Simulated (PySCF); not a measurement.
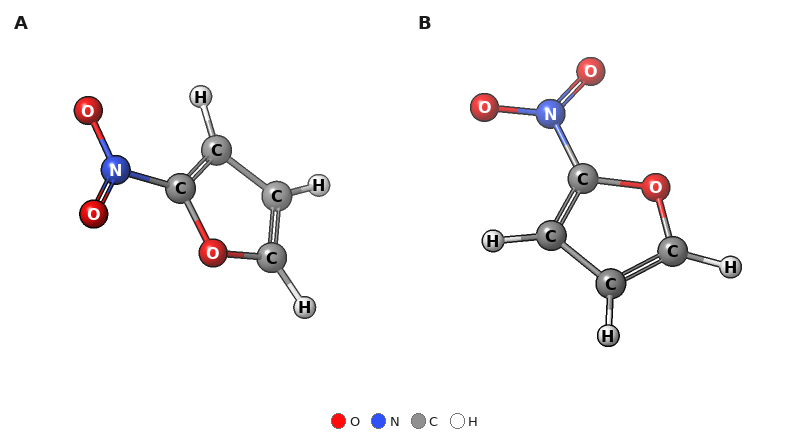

Atoms fade into the background with distance from the viewer. Computed geometry: PBE0-D3(BJ)/def2-SVP optimisation. No frequency run is at hand to confirm it as a minimum.

**How are A and B related: the same structure turned, mirror images, conformers, diastereomers or constitutional isomers?**

They are the same structure, C4H3NO3 (O=[N+]([O-])c1ccco1), seen from two directions. With point group Cs it is achiral, so its mirror image would be the same too.

The PBE0-D3(BJ)/def2-SVP geometry optimisation behind this (11 atoms in its input) took 80 s of wall time on one thread of AMD EPYC 7R43, with a peak memory of 0.53 GiB. The host was shared with other jobs.
